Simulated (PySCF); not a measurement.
## A study: C$_{3}$H$_{9}$As, SMILES `C[As](C)C`

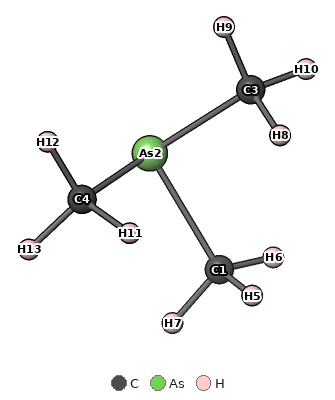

The molecule, with its atoms numbered as below. No frequency check shows the geometry to be a minimum.

Geometry (Å), atoms numbered from 1:

```
C1       0.6053   -1.5894    0.5226
As2     -0.0005    0.0005   -0.4801
C3       1.0752    1.3171    0.5242
C4      -1.6786    0.2706    0.5248
H5       0.5420   -1.4165    1.5959
H6       1.6369   -1.8260    0.2683
H7      -0.0105   -2.4521    0.2705
H8       0.9604    1.1718    1.5973
H9       0.7630    2.3304    0.2701
H10      2.1289    1.2168    0.2700
H11     -1.4958    0.2391    1.5978
H12     -2.1184    1.2347    0.2725
H13     -2.3996   -0.5047    0.2716
```

Part 1: Bonding charge

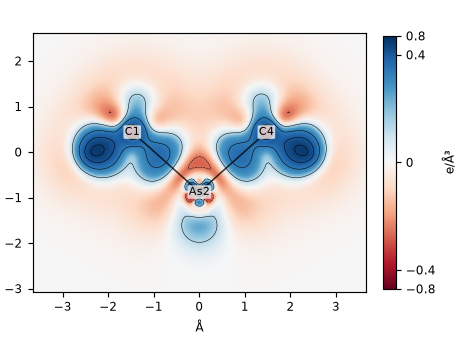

Deformation density (molecule less spherical, spin-averaged free atoms) in the plane of C1, As2 and C4; colour scale in e/Å³, logarithmic beyond ±0.1; blue: gain, red: loss.

Computed with PySCF, B3LYP/aug-cc-pVDZ, geometry: GFN2-xTB.

Describe the bonding that the map shows.

Answer. As2–C4: +0.17 e/Å³ at the bond critical point (bond length 1.97 Å). C1–As2: +0.17 e/Å³ at the bond critical point (bond length 1.98 Å). In all, 2.8 electrons gather in the regions of gain relative to the promolecule.

Where do the Hirshfeld charges lie?

Answer. The highest Hirshfeld charge is on As2 (+0.22 e), the lowest on C1, C3 and C4 (−0.18 e).

| atom | charge (e) |
| --- | --- |
| C1 | −0.18 |
| As2 | +0.22 |
| C3 | −0.18 |
| C4 | −0.18 |
| H5 | +0.03 |
| H6 | +0.04 |
| H7 | +0.04 |
| H8 | +0.03 |
| H9 | +0.04 |
| H10 | +0.04 |
| H11 | +0.03 |
| H12 | +0.04 |
| H13 | +0.04 |

Part 2: Bond critical points

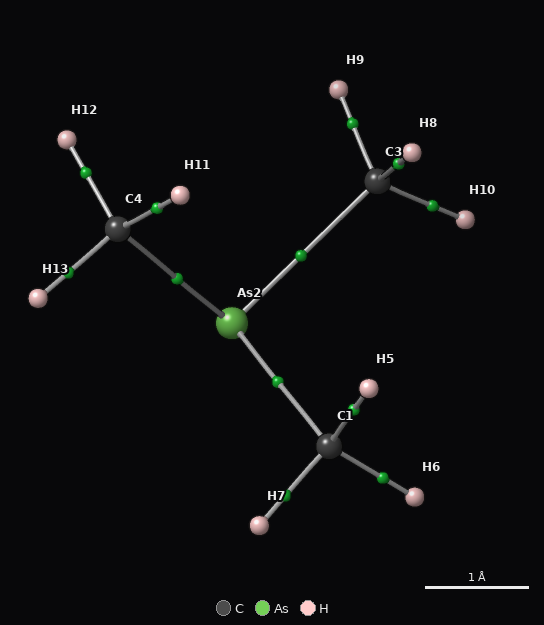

Molecular graph of the electron density (QTAIM): bond paths, bond critical points (green), ring points (magenta, if any); weak paths are dashed.

How many critical points of each kind are there, and does the count close?

Answer. 13 nuclei, 12 bond, 0 ring and 0 cage critical points: 13 − 12 + 0 − 0 = 1, as the Poincaré–Hopf relation requires.

What does the calculation give at each kind of bond critical point?

Answer.
```tsv
bond	length (Å)	ρ (a.u.)	∇²ρ (a.u.)	ε	H (a.u.)
C1–H6 (6 alike)	1.089	0.274	−0.97	0.01	−0.289
C3–H8 (3 alike)	1.089	0.273	−0.96	0.02	−0.288
As2–C4	1.974	0.135	−0.06	0.04	−0.088
As2–C3 (2 alike)	1.975	0.135	−0.06	0.04	−0.088
```

What kind of interaction is C1–H6?

Answer. Shared-shell (covalent): ρ = 0.274, ∇²ρ = −0.97, H = −0.289 a.u.

Part 3: Local ionisation energy

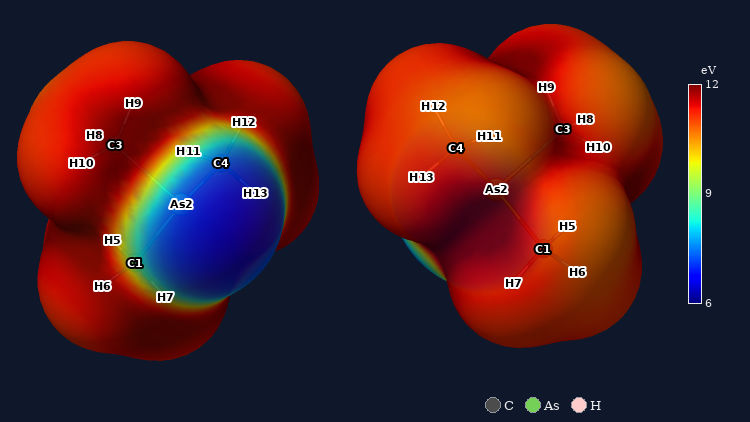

Average local ionisation energy on the surface of electron density 0.001 a.u. (back view left, front view right).

Where are the most loosely bound electrons on this surface?

Answer. The lowest value is 6.8 eV, 2.5 Å from As2. Further minima include 10.6 eV, 1.4 Å from H5, and at like points elsewhere. For comparison, the highest occupied orbital lies at −6.4 eV.

Part 4: Excited states

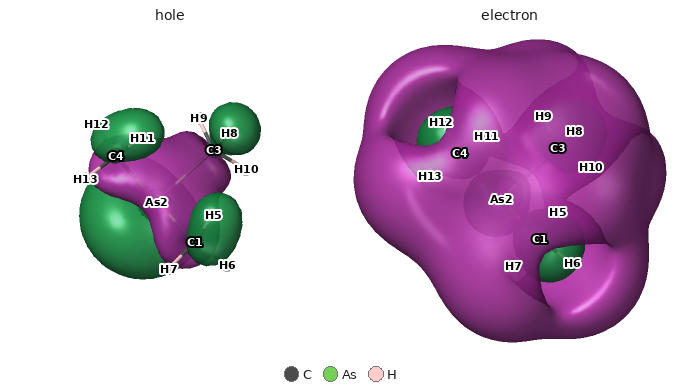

Leading natural transition orbital pair of S₁ (TDA singlet states); the surfaces enclose about 85 % of each orbital's density.

Level of theory: PBE/def2-SVP (PySCF), at a geometry from GFN2-xTB. Without diffuse functions Rydberg states are missing, so the states' numbers hold for this basis only.

Give its energy and the atoms that hole and electron lie on.

Answer. 6.37 eV (195 nm), f = 0.009, partly diffuse acceptor orbital, which a basis without diffuse functions describes poorly; the leading pair carries 100 %; hole on As2 (66 %) and C1, C3 and C4 (8 % each), electron on H5, H8 and H11 (9 % each), C1, C3 and C4 (9 % each) and H6, H7, H9, H10, H12 and H13 (7 % each) (atom shares of so diffuse an orbital are rough); their centroids lie 1.4 Å apart. In canonical orbitals it is mainly HOMO → LUMO+2 (99 %). The HOMO–LUMO gap is 6.00 eV.

Part 5: In an electric field

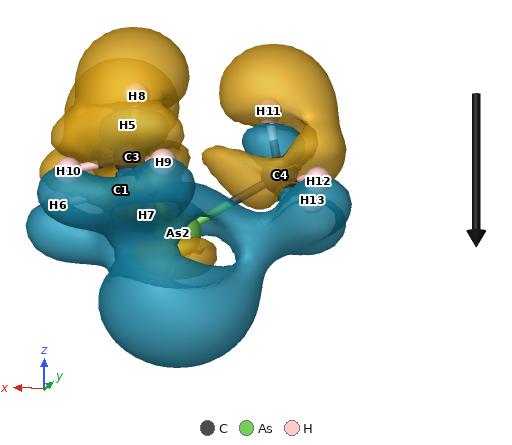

Change of the electron density in a uniform field of 0.41 V/Å along −z (arrow), surfaces at ±0.002 e/Å³ (yellow: gain, teal: loss).

Level of theory: B3LYP/aug-cc-pVDZ (PySCF), at a geometry from GFN2-xTB.

What dipole is induced, and what polarisability does it imply?

Answer. The induced dipole is 1.41 D (along the field); α along this axis, from the fields in both directions, is 69 bohr³ (10.3 Å³).

Which atoms gain and lose the most charge?

Answer. Electrons gather most on H5, H8 and H11 alike (Hirshfeld charge changes by −0.017 e) and leave As2 most (+0.050 e); 0.124 electrons are displaced in all.

Part 6: Removing or adding an electron

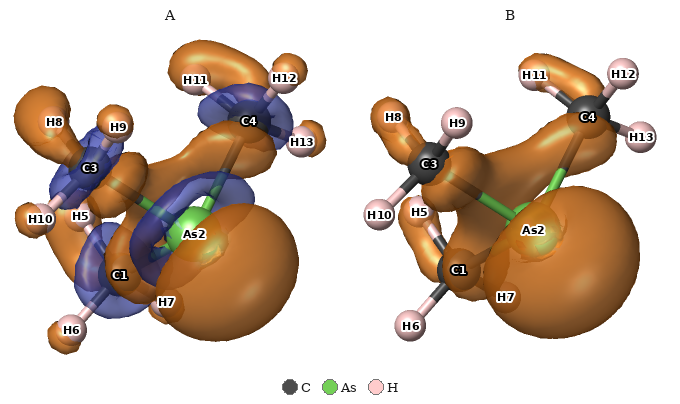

The Fukui function f⁻ from two separate SCF calculations and the density of the HOMO, at ±0.03 e/Å³ (orange positive, blue negative).

Method: B3LYP/def2-SVPD; geometry: GFN2-xTB; program: PySCF.

Which panel is which, and how good is the frozen-orbital picture?

Answer. A is f⁻ (it has negative regions), B the HOMO density. The HOMO lies on As2 (66 %) and C1, C3 and C4 (8 % each); f⁻ (Hirshfeld-condensed) is largest on As2 (0.40); the vertical ionisation energy is 8.66 eV (the stability of the cation's solution wasn't checked). Relaxation shifts 29 % of the electron between atoms. The orbital energy is −6.36 eV.

Part 7: Localised orbitals

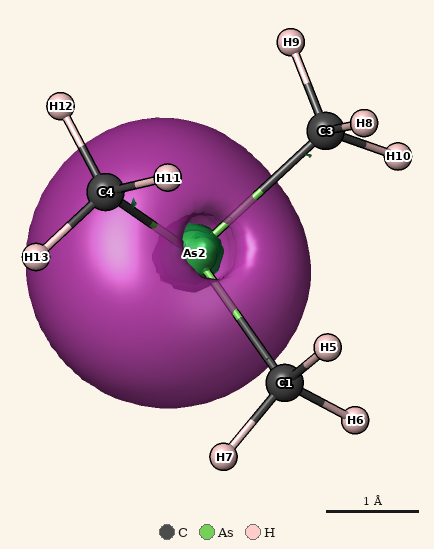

Intrinsic bond orbitals (IBO), occupied; each surface holds about 85 % of the orbital's density. Energies are diagonal elements of the Fock matrix.

PySCF calculation, PBE/def2-TZVP, gas phase; geometry: GFN2-xTB.

What does this orbital represent?

Answer. Lone pair on As2 (sp0.6-type) (As2 99 %; −8.8 eV).

Cost: 5 timed runs behind this (inputs of 13 atoms) took 25 s to 7.8 min of wall time each (median 65 s), on one thread of Intel Xeon Platinum 8488C (Sapphire Rapids). The hosts were shared, so the times are rough.
